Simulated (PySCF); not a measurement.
**CH4S (methanethiol) at 6 levels**

Aim: a comparison of 6 runs (PBE0/STO-3G, UPBE0/STO-3G, MP2/STO-3G, BCCD(T)/STO-3G, NEVPT2(2,2)/STO-3G, UCCSD(T)/STO-3G) of CH4S (methanethiol). The job is set up through a Python script.

The results are computed with PySCF 2.14.0.

2 further runs of the same task are left out: 2 set aside as unsound or not needed.

## (1) Starting point

CH4S: 6 atoms, total charge 0, spin state singlet. As SMILES, `CS`. The C1–H3 distance was set to 1.303 Å, away from the relaxed value.

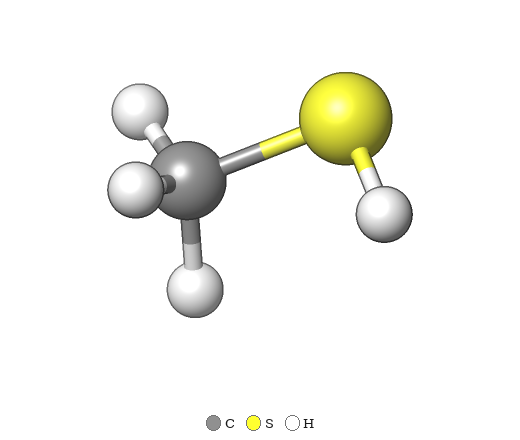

The structure, seen from a chosen angle (carbon grey, sulfur yellow, hydrogen white).

## (2) The energy at PBE0/STO-3G (run 1)

input.py reads:

```python
from pyscf import gto, dft

molecule = gto.M(
    atom=[
    ('C', (0.058407, -0.360838, -0.377784)),
    ('S', (0.772377, -0.023188, 1.262876)),
    ('H', (-1.177690, 0.050770, -0.412920)),
    ('H', (0.094377, -1.437298, -0.511874)),
    ('H', (0.652407, 0.128072, -1.144084)),
    ('H', (0.630147, 1.299502, 1.213056)),
],
    charge=0,
    verbose=3,
    basis='sto-3g',
    max_memory=1860,
)

ks = dft.RKS(molecule, xc='pbe0')
ks.grids.level = 5
ks.conv_tol = 1e-10
ks.kernel()
if not ks.converged:
    ks = ks.newton().run(ks.mo_coeff, ks.mo_occ)

e_tot = ks.e_tot
print(f'total energy: {e_tot:.8f} hartree')
```

The run is started by

```sh
OMP_NUM_THREADS=1 python input.py
```

Log:

```text
converged SCF energy = -433.604631636034
total energy: -433.60463164 hartree
```

Wall time 2.7 s (1 thread of Arm Neoverse V1, shared host); peak memory 0.2 GiB.

## (3) A single-point energy at UPBE0/STO-3G (run 2)

run.py reads:

```python
from pyscf import gto, dft

mol = gto.M(
    atom='''
C    0.058407  -0.360838  -0.377784
S    0.772377  -0.023188   1.262876
H   -1.177690   0.050770  -0.412920
H    0.094377  -1.437298  -0.511874
H    0.652407   0.128072  -1.144084
H    0.630147   1.299502   1.213056
''',
    verbose=3,
    max_memory=1860,
    basis='sto-3g',
)

mf = dft.UKS(mol)
mf.xc = 'pbe0'
mf.grids.level = 5
mf.conv_tol = 1e-10
mf.kernel()
if not mf.converged:
    mf = mf.newton().run(mf.mo_coeff, mf.mo_occ)
for _ in range(3):
    mo, _, stable, _ = mf.stability(return_status=True)
    if stable:
        break
    mf.kernel(mf.make_rdm1(mo, mf.mo_occ))

e_tot = mf.e_tot
print('E = %.10f Eh' % e_tot)
```

The run is started by

```sh
OMP_NUM_THREADS=1 python run.py
```

Log:

```text
converged SCF energy = -433.604631636032  <S^2> = 6.7412742e-12  2S+1 = 1
<class 'pyscf.dft.uks.UKS'> wavefunction is stable in the internal stability analysis
E = -433.6046316360 Eh
```

It took 13 s on 1 thread of Arm Neoverse V1, shared host; peak memory 0.38 GiB.

## (4) The energy at MP2/STO-3G (run 3)

calc.py reads:

```python
from pyscf import gto, scf, mp

system = gto.M(
    atom=[
    ('C', (0.058407, -0.360838, -0.377784)),
    ('S', (0.772377, -0.023188, 1.262876)),
    ('H', (-1.177690, 0.050770, -0.412920)),
    ('H', (0.094377, -1.437298, -0.511874)),
    ('H', (0.652407, 0.128072, -1.144084)),
    ('H', (0.630147, 1.299502, 1.213056)),
],
    verbose=3,
    charge=0,
    basis='sto-3g',
    max_memory=1860,
    spin=0,
)

mf = scf.RHF(system)
mf.conv_tol = 1e-10
mf.kernel()
if not mf.converged:
    mf = mf.newton().run(mf.mo_coeff, mf.mo_occ)

pt = mp.MP2(mf, frozen=6).run()
e_tot = pt.e_tot
print('E = %.10f Eh' % e_tot)
```

The run is started by

```sh
OMP_NUM_THREADS=1 python calc.py
```

Log:

```text
converged SCF energy = -432.86571988445
E(RMP2) = -432.952047178481  E_corr = -0.0863272940315733
E(SCS-RMP2) = -432.963501318927  E_corr = -0.0977814344771395
E = -432.9520471785 Eh
```

Wall time 0.85 s (1 thread of Arm Neoverse V1, shared host); peak memory 0.12 GiB.

Runs 4 to 5 aren't shown in full; the table further down has their settings and results.

## (5) The energy at UCCSD(T)/STO-3G (run 6)

job.py reads:

```python
from pyscf import gto, scf, cc

mol = gto.Mole()
mol.atom = '''
C      0.058407    -0.360838    -0.377784
S      0.772377    -0.023188     1.262876
H     -1.177690     0.050770    -0.412920
H      0.094377    -1.437298    -0.511874
H      0.652407     0.128072    -1.144084
H      0.630147     1.299502     1.213056
'''
mol.verbose = 3
mol.max_memory = 1860
mol.basis = 'sto-3g'
mol.spin = 0
mol.build()

mf = scf.UHF(mol)
mf.conv_tol = 1e-10
mf.kernel()
if not mf.converged:
    mf = mf.newton().run(mf.mo_coeff, mf.mo_occ)
for _ in range(3):
    mo, _, stable, _ = mf.stability(return_status=True)
    if stable:
        break
    mf.kernel(mf.make_rdm1(mo, mf.mo_occ))

mycc = cc.CCSD(mf, frozen=6)
mycc.kernel()
e_t = mycc.ccsd_t()
energy = mycc.e_tot + e_t
print(f'total energy: {energy:.8f} hartree')
```

The run is started by

```sh
OMP_NUM_THREADS=1 python job.py
```

Log:

```text
converged SCF energy = -432.865719884447  <S^2> = 1.8452795e-11  2S+1 = 1
<class 'pyscf.scf.uhf.UHF'> wavefunction is stable in the internal stability analysis
E(UCCSD) = -432.9845574005258  E_corr = -0.1188375160783687
UCCSD(T) correction = -0.000542642213675267
total energy: -432.98510004 hartree
```

Run time: 1 s. Hardware: 1 thread of Arm Neoverse V1, shared host; peak memory 0.12 GiB.

## (6) The series

| run | level | follow instability | integration grid | energy (Eh) | dipole moment (D) of the reference | HOMO energy (eV) | LUMO energy (eV) | wall time |
| --- | --- | --- | --- | --- | --- | --- | --- | --- |
| 1 | PBE0/STO-3G | – | 5 | -433.604632 | 0.97 | -3.39 | 6.90 | 2.7 s |
| 2 | UPBE0/STO-3G | yes | 5 | -433.604632 | 0.97 | -3.39 | 6.90 | 13 s |
| 3 | MP2/STO-3G | – | – | -432.952047 | 0.94 | -7.00 | 12.29 | 0.85 s |
| 4 | BCCD(T)/STO-3G | – | – | -432.985094 | – | – | – | 1.1 s |
| 5 | NEVPT2(2,2)/STO-3G | – | – | -432.957319 | 0.94 | -7.00 | 12.29 | 1.2 s |
| 6 | UCCSD(T)/STO-3G | yes | – | -432.985100 | 0.94 | -7.00 | 12.29 | 1 s |

## (7) Results

```
                                          quantity          value
                               run 6: total energy  -432.98510 Eh
       run 6: dipole moment (Hartree–Fock density)         0.94 D
        run 6: HOMO energy (Hartree–Fock orbitals)       -7.00 eV
        run 6: LUMO energy (Hartree–Fock orbitals)       12.29 eV
      run 6: HOMO–LUMO gap (Hartree–Fock orbitals)       19.29 eV
run 6: correlation energy (6 core orbitals frozen)     -119.4 mEh
                             run 6: (T) correction      -0.54 mEh
                              run 6: T1 diagnostic          0.004
```

In runs 1, 2, 3, 4, 5, 6 the basis is minimal, so the values are rough. All runs together took 20 s, the longest 13 s.
